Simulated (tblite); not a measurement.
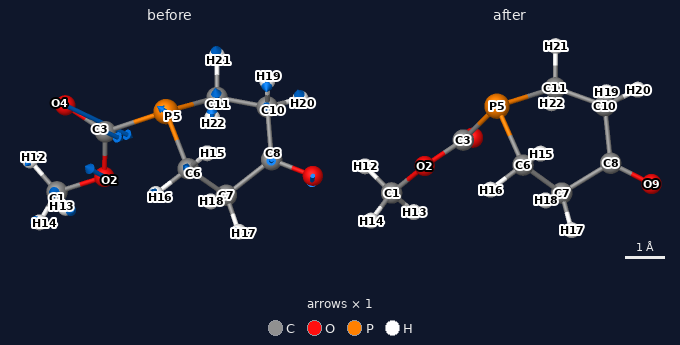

The structure of C7H11O3P before (left) and after (right) a relaxation, at one scale. The blue arrows give the displacements, at their true length.

Style: ball-and-stick. Shown at a tilt.

These are results of GFN2-xTB geometry optimisation, gas phase (tblite), not measurements. 

What changed between the two?

Answer. The largest move after the best rigid fit is that of O4, 2.72 Å. By element the largest moves are O 2.72 Å, C 0.76 Å, H 0.72 Å, P 0.28 Å. Near-neighbour distances that change, for instance: O2–C3 1.397 → 1.327 Å, C3–O4 1.266 → 1.202 Å, C8–O9 1.242 → 1.205 Å, C11–H21 1.120 → 1.093 Å. Bond angles that change, for instance: C3–P5–C11 113.2° → 97.2°, O2–C3–P5 119.2° → 107.7°, C3–P5–C6 105.2° → 95.7°. Groups turn about C3–P5 by about 110°, C1–O2 by about 95°, C7–C8 by about 30°. The energy falls by 29.0 kcal/mol in 209 geometry steps. The run took 1.6 s on 1 thread of Arm Neoverse V2, on a shared host.
